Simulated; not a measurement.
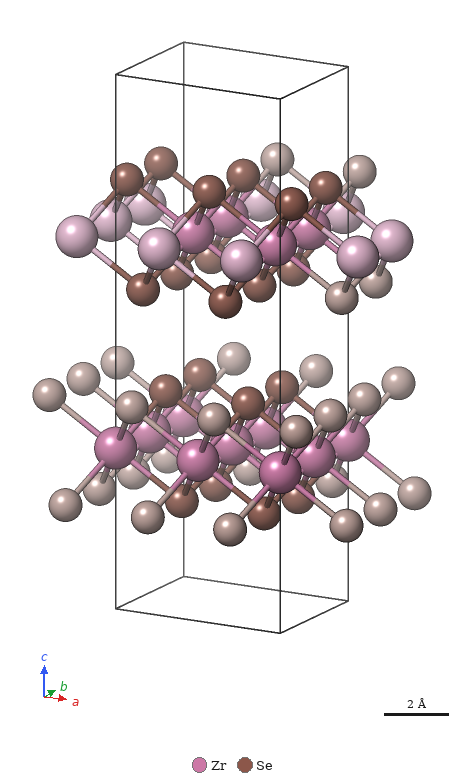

*The structure (ball-and-stick view of the 2 × 2 repeat of the cell, with the vacuum cut short, seen slightly off an axis; neighbours outside the cell are drawn fainter).*

# Single-point calculation of ZrSe$_{2}$

The run: single-point calculation of ZrSe$_{2}$ (slab, 6 atoms in the cell). Method and program: DFT, PBE, dispersion d3bj, plane waves, PAW.

Input file
```yaml
crystal:
  lattice:
    - [3.7545594744, 0.0, 0.0]
    - [-1.8772797372, 3.2515438849, 0.0]
    - [0.0, 0.0, 23.8752512014]
  atoms:
    - { symbol: Zr, position: [0.0, 0.0, 0.255235547] }
    - { symbol: Se, position: [0.3333333333, 0.6666666667, 0.3219914017] }
    - { symbol: Se, position: [0.6666666667, 0.3333333333, 0.1884796923] }
    - { symbol: Zr, position: [-0.3333333333, 0.6666666667, 0.5378556352] }
    - { symbol: Se, position: [0.0, 1.3333333333, 0.6046114899] }
    - { symbol: Se, position: [0.3333333333, 1.0, 0.4710997805] }
basis:
  ecutwfc: 420
kpoints:
  mp_grid: { grid: [9, 9, 1] }
hamiltonian:
  xc: pbe
  dispersion: d3bj
scf:
  occupations: { method: fermi_dirac, width: 0.3 }
  n_extra_bands: 0
  max_iter: 75
output:
  forces: true
  eigenvalues: true
efield:
  axis: 3
  dipole_correction: true
  ramp_width: 0.04
```

Machine: 1 thread of Arm Neoverse V2, 24 GiB of memory available, shared host.

Launched with:
```bash
dft run input.yaml --threads 1 --pin off --max-ram 3072MiB --backend cpu --events-out ev --progress --plain --runs-dir out
```

Output
```
Error: inconsistent input (scf.n_extra_bands, scf.occupations.method): n_bands = 44 leaves no empty band above the 44 bands per channel that the deck's 88 electrons occupy, and the occupations search for the Fermi level (a smearing at a finite width, or tetrahedra): a level found among occupied bands alone can fill a metal as an insulator; raise scf.n_extra_bands until at least 45 bands are solved (omitted, it auto-derives to 60) (see scf.n_extra_bands in the input reference)
```

What the run reported

```csv
quantity,value
outcome,refused by the program
```

What went wrong

The input was spoiled on purpose: too few bands (`scf.n_extra_bands` and `scf.occupations`). Smearing needs empty bands above the Fermi level. The program refused the input: “inconsistent input (scf.n_extra_bands, scf.occupations.method): n_bands = 44 leaves no empty band above the 44 bands per channel that the deck's 88 electrons occupy, and the occupations search for the Fermi level (a smearing at a finite width, or tetrahedra): a level found among occupied bands alone can fill a metal as an insulator …”

The run behind this (6 atoms in its input) lasted 0.06 s of wall time on one thread of Arm Neoverse V2. The machine was shared with other jobs. The program was a development build.
